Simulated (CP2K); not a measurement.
**C2H6BNO (SMILES OB1CCN1), step by step**

Aim: a geometry optimisation (singlet C2H6BNO, PM3), then energy and gradient (triplet C2H6BNO, PM3), then a geometry optimisation (triplet C2H6BNO, PM3), then energy and gradient (singlet C2H6BNO, PM3) of C2H6BNO. 

Program for the calculation: CP2K 2026.2.

3 further runs of the same task are left out: 3 set aside as unsound or not needed.

## Step 1: The structure to begin with

C2H6BNO has 11 atoms, charge 0, and is taken as a singlet. SMILES: `OB1CCN1`. The coordinates come from a GFN2-xTB relaxation. This is one conformer, not always the lowest. The run starts from this shape.

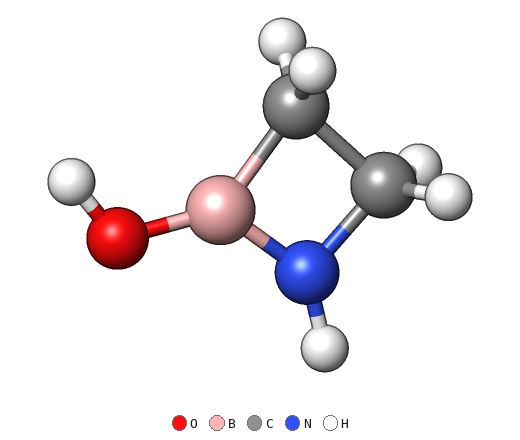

The structure, seen from a chosen angle (oxygen red, boron pink, carbon grey, nitrogen blue, hydrogen white).

## Step 2: A structure relaxation at PM3 (run 1)

Input file job.inp:

```
&GLOBAL
 PROJECT job
 RUN_TYPE GEO_OPT
 PRINT_LEVEL LOW
&END GLOBAL

&FORCE_EVAL
 METHOD QUICKSTEP
 &DFT
  &QS
   METHOD PM3
   EPS_DEFAULT 1.0E-10
   &SE
    &COULOMB
     CUTOFF [angstrom] 50
     RC_RANGE [angstrom] 0
    &END COULOMB
    &EXCHANGE
     CUTOFF [angstrom] 50
     RC_RANGE [angstrom] 0
    &END EXCHANGE
   &END SE
  &END QS
  &POISSON
   PERIODIC NONE
   POISSON_SOLVER ANALYTIC
  &END POISSON
  &SCF
   SCF_GUESS ATOMIC
   EPS_SCF 1.0E-06
   MAX_SCF 150
   &DIAGONALIZATION
    ALGORITHM STANDARD
   &END DIAGONALIZATION
   &MIXING
    METHOD DIRECT_P_MIXING
    ALPHA 0.4
   &END MIXING
  &END SCF
  &PRINT
   &MOMENTS
    PERIODIC F
    REFERENCE COM
    MAX_MOMENT 1
   &END MOMENTS
   &MULLIKEN OFF
   &END MULLIKEN
   &HIRSHFELD OFF
   &END HIRSHFELD
  &END PRINT
 &END DFT
 &SUBSYS
  &CELL
   ABC 14.1 11.8 13.5
   PERIODIC NONE
  &END CELL
  &COORD
   O      5.171135     6.783970     7.587985
   B      6.430955     6.484790     7.204415
   C      7.823755     5.994650     7.839195
   C      8.314145     6.070900     6.376535
   N      7.003995     6.511240     5.931835
   H      4.995705     6.693420     8.522455
   H      7.880185     4.992460     8.256725
   H      8.356785     6.671290     8.502595
   H      8.618565     5.110630     5.947795
   H      9.104295     6.807540     6.197835
   H      6.765435     6.720520     4.977545
  &END COORD
 &END SUBSYS
&END FORCE_EVAL

&MOTION
 &GEO_OPT
  OPTIMIZER BFGS
  MAX_ITER 100
  MAX_FORCE 4.5E-04
  RMS_FORCE 3.0E-04
 &END GEO_OPT
 &PRINT
  &TRAJECTORY
   &EACH
    GEO_OPT 1
   &END EACH
  &END TRAJECTORY
  &FORCES ON
   &EACH
    GEO_OPT 1
   &END EACH
  &END FORCES
  &RESTART OFF
  &END RESTART
  &RESTART_HISTORY OFF
  &END RESTART_HISTORY
 &END PRINT
&END MOTION
```

The run is started by

```bash
$ OMP_NUM_THREADS=1 cp2k.psmp -i job.inp -o job.out
```

What it wrote:

```text
CP2K| version string:                                       CP2K version 2026.2
[...]
 GLOBAL| Method name                                                        CP2K
[...]
 GLOBAL| Run type                                                        GEO_OPT
[...]
                             - Atoms:                                         11
[...]
                             - Spherical basis functions:                     26
[...]
 Number of electrons:                                                         28
[...]
     1 P_Mix/Diag. 0.40E+00    0.0     0.79119441       -23.4646549508 -2.35E+01
[...]
  *** SCF run converged in    18 steps ***
[...]
 ENERGY| Total FORCE_EVAL ( QS ) energy [hartree]            -31.065422897230079
[...]
 OPT| Step number                                                              0
[...]
 OPT| Total energy [hartree]                                      -31.0654228972
[...]
 OPT| Step number                                                             35
[...]
 OPT| Total energy [hartree]                                      -31.0760443922
[...]
 OPT| Step number                                                             36
[...]
 OPT| Total energy [hartree]                                      -31.0760449461
[...]
 ***                    GEOMETRY OPTIMIZATION COMPLETED                      ***
[...]
     9 DIIS/Diag.  0.15E-06    0.0     0.00000097       -31.0760449461 -4.65E-12
  *** SCF run converged in     9 steps ***
  Core-core repulsion energy [eV]:                           2028.11593950700717
  Core Hamiltonian energy [eV]:                             -1328.70858131713908
  Two-electron integral energy [eV]:                        -3090.05909192442095
  Electronic energy [eV]:                                   -2873.73812727934910
  Total energy [eV]:                                         -845.62218777234239
  Atomic reference energy [eV]:                               841.71007000274801
  Heat of formation [kcal/mol]:                               -90.21558609751698
[...]
 SE_DIPOLE| Moment [Debye]         -0.30936800       1.39984818      -0.94072454
 SE_DIPOLE| Derivative [a.u.]       0.00000000       0.00000000       0.00000000
 ENERGY| Total FORCE_EVAL ( QS ) energy [hartree]            -31.076044946115395
[...]
```

Wall time 1.6 s (1 thread of Arm Neoverse N1, shared host); peak memory 0.14 GiB.

Steps, from the record of the run:

| step | energy from the first frame kept (eV) | largest force (eV/Å) |
| --- | --- | --- |
| 1 | 0.0000 | 0.8934 |
| 3 | -0.0197 | 0.1397 |
| 5 | -0.0238 | 0.0566 |
| 7 | -0.0256 | 0.0877 |
| 9 | 0.4529 | 4.2153 |
| 11 | -0.0305 | 0.2133 |
| 13 | -0.0376 | 0.2608 |
| 15 | 0.0995 | 3.4851 |
| 17 | -0.0894 | 0.4652 |
| 19 | -0.1137 | 0.5078 |
| 21 | -0.1362 | 1.4478 |
| 23 | -0.1655 | 0.4528 |
| 25 | -0.1829 | 0.0762 |
| 27 | -0.1835 | 0.0350 |
| 29 | -0.1839 | 0.0319 |
| 31 | -0.1841 | 0.0222 |
| 33 | -0.1843 | 0.0295 |
| 35 | -0.1845 | 0.0238 |
| 37 | -0.1845 | 0.0095 |

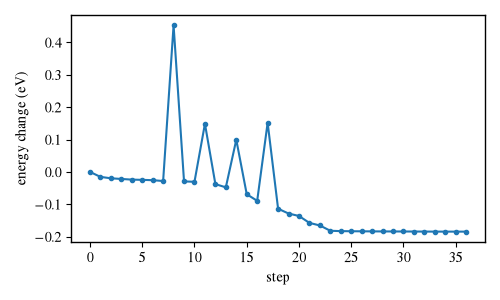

Energy along the run.

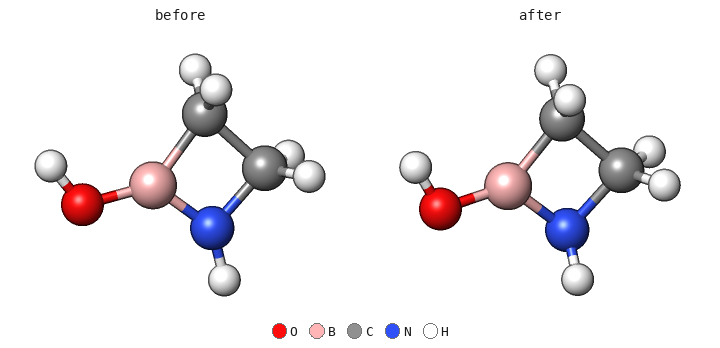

Before and after, at one scale.

After the run. Bond lengths: O1–B2 1.353 Å, B2–C3 1.588 Å, C3–C4 1.531 Å, B2–N5 1.486 Å, C4–N5 1.502 Å, O1–H6 0.947 Å, C3–H7 1.096 Å, C3–H8 1.096 Å, C4–H9 1.105 Å, C4–H10 1.103 Å, N5–H11 0.990 Å. Some angles: O1–B2–C3 140.3°, O1–B2–N5 127.7°, C3–B2–N5 91.3°, B2–C3–C4 85.2°, C3–C4–N5 92.9°, B2–N5–C4 90.0°, B2–O1–H6 106.6°, B2–C3–H7 115.9°, B2–C3–H8 115.5°, C4–C3–H7 115.5°.

## Step 3: The triplet: energy and forces at PM3 (run 2)

Input file molecule.inp:

```
&GLOBAL
 PROJECT molecule
 RUN_TYPE ENERGY_FORCE
 PRINT_LEVEL MEDIUM
&END GLOBAL
&FORCE_EVAL
 METHOD QUICKSTEP
 &DFT
  CHARGE 0
  MULTIPLICITY 3
  SPIN_POLARIZED T
  &QS
   METHOD PM3
   EPS_DEFAULT 1.0E-10
   &SE
    &COULOMB
     CUTOFF [angstrom] 50
     RC_RANGE [angstrom] 0
    &END COULOMB
    &EXCHANGE
     CUTOFF [angstrom] 50
     RC_RANGE [angstrom] 0
    &END EXCHANGE
   &END SE
  &END QS
  &POISSON
   PERIODIC NONE
   POISSON_SOLVER ANALYTIC
  &END POISSON
  &SCF
   SCF_GUESS ATOMIC
   EPS_SCF 1.0E-06
   MAX_SCF 80
   ADDED_MOS 8
   &DIAGONALIZATION
    ALGORITHM STANDARD
   &END DIAGONALIZATION
   &MIXING
    METHOD DIRECT_P_MIXING
    ALPHA 0.4
   &END MIXING
  &END SCF
  &PRINT
   &MOMENTS
    PERIODIC F
    REFERENCE COM
    MAX_MOMENT 1
   &END MOMENTS
   &MO ON
    ENERGIES T
    OCCUPATION_NUMBERS T
    NDIGITS 6
    &EACH
     QS_SCF 0
    &END EACH
    ADD_LAST NUMERIC
   &END MO
   &HIRSHFELD OFF
   &END HIRSHFELD
  &END PRINT
 &END DFT
 &SUBSYS
  &CELL
   ABC [angstrom] 14.1 11.9 13.5
   PERIODIC NONE
  &END CELL
  &COORD
   O      5.050586     6.802387     7.473746
   B      6.355464     6.658766     7.147222
   C      7.696602     6.032899     7.723052
   C      8.228974     6.182293     6.295618
   N      6.992932     6.895688     5.826496
   H      4.981165     6.610542     8.398592
   H      7.625074     5.004312     8.093686
   H      8.209744     6.633264     8.482654
   H      8.444038     5.229522     5.779854
   H      9.118834     6.825470     6.185254
   H      6.542216     6.544768     5.017346
  &END COORD
 &END SUBSYS
 &PRINT
  &FORCES ON
  &END FORCES
 &END PRINT
&END FORCE_EVAL
```

The run is started by

```bash
$ OMP_NUM_THREADS=1 cp2k.psmp -i molecule.inp -o molecule.out
```

What it wrote:

```text
CP2K| version string:                                       CP2K version 2026.2
[...]
 GLOBAL| Method name                                                        CP2K
[...]
 GLOBAL| Run type                                                   ENERGY_FORCE
[...]
                             - Atoms:                                         11
[...]
                             - Spherical basis functions:                     26
[...]
 Number of electrons:                                                         15
[...]
     1 P_Mix/Diag. 0.40E+00    0.0     0.39546498       -23.5402250330 -2.35E+01
[...]
    30 DIIS/Diag.  0.11E-06    0.0     0.00000085       -30.9790785713 -5.86E-12
  *** SCF run converged in    30 steps ***
  Core-core repulsion energy [eV]:                           2028.11583936056991
  Core Hamiltonian energy [eV]:                             -1303.10629693913802
  Two-electron integral energy [eV]:                        -3135.98628189568126
  Electronic energy [eV]:                                   -2871.09943788697865
  Total energy [eV]:                                         -842.98359852640874
  Atomic reference energy [eV]:                               841.71007000274801
  Heat of formation [kcal/mol]:                               -29.36826776201023
[...]
 SE_DIPOLE| Moment [Debye]         -1.38871590       0.23548937       2.50185145
 SE_DIPOLE| Derivative [a.u.]       0.00000000       0.00000000       0.00000000
 ENERGY| Total FORCE_EVAL ( QS ) energy [hartree]            -30.979078571313508
 FORCES| Atomic forces [hartree/bohr]
 FORCES|   Atom     x               y               z               |f|
 FORCES|      1  1.31259467E-03  6.17670369E-03  1.99209826E-03   6.62140685E-03
 FORCES|      2 -1.32310038E-02  5.26331500E-03  3.06394888E-02   3.37866870E-02
 FORCES|      3 -2.62465672E-03  4.02362889E-04 -2.45462047E-03   3.61605869E-03
 FORCES|      4 -5.34095817E-03  1.86950354E-02  9.64768444E-04   1.94669197E-02
 FORCES|      5  1.60289909E-02 -4.56181641E-02 -1.96835003E-02   5.22052261E-02
 FORCES|      6  2.16465408E-03 -4.34486092E-03 -2.43201377E-03   5.42938621E-03
 FORCES|      7 -7.94793642E-04  6.49326866E-05 -1.04194688E-03   1.31208479E-03
 FORCES|      8 -3.52830386E-04  8.32088029E-04 -8.61339283E-04   1.24850516E-03
 FORCES|      9 -2.04159677E-03  9.02726191E-04 -3.34945177E-03   4.02515331E-03
 FORCES|     10  1.28271541E-03  3.55650286E-04  6.16074823E-04   1.46676315E-03
 FORCES|     11  3.59688446E-03  1.72702108E-02 -4.38955787E-03   1.81787232E-02
 FORCES| Sum     1.09634524E-15 -2.42861287E-16 -8.88178420E-16
 FORCES| Total atomic force                                       1.43171764E-15
[...]
```

It took 0.55 s on 1 thread of Arm Neoverse N1, shared host; peak memory 0.13 GiB.

(Part 1 of 2 ends here.)
